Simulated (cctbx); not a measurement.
# Bonding in the diffraction of YSn₃

YSn₃, cubic, space group Pm3̄m (No. 221), a = 4.712 Å. Static structure factors of the conventional cell, from a PBE density from GPAW (a 450 eV cutoff and 5 × 5 × 5 k-points), are set against those of free spherical atoms at the same places. The cell and the atoms were relaxed with PBE first.

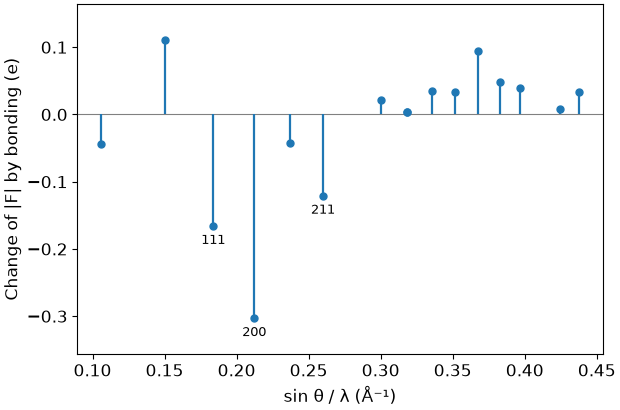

Among the reflections shown the largest change is on 200: |F| goes from 148.85 to 148.55 e, a change of −0.2 %. Past 0.30 Å⁻¹ no reflection shown changes by more than 0.10 e. The outer electrons, which bonding moves, are spread out in space, so they scatter to low angles; the compact cores rule the rest.

The run says nothing on whether this crystal structure is the stable one.

Unless a measurement is named, the values are calculated.

Measured cost of this study's runs, whether or not they are used above (YSn3), on shared hosts:

| program | run | level | atoms | k-mesh | cutoff | hardware | wall time |
| --- | --- | --- | --- | --- | --- | --- | --- |
| GPAW | SCF and density | PBE | 4 | 5×5×5 | 450 eV | 4 MPI ranks of Arm Neoverse N1 | 16 s |
| cctbx | structure factors | – | – | – | – | 1 thread of Arm Neoverse N1 | 0.41 s |

Each time is that of one step. Some steps read the files of earlier runs, which need not all be listed here.
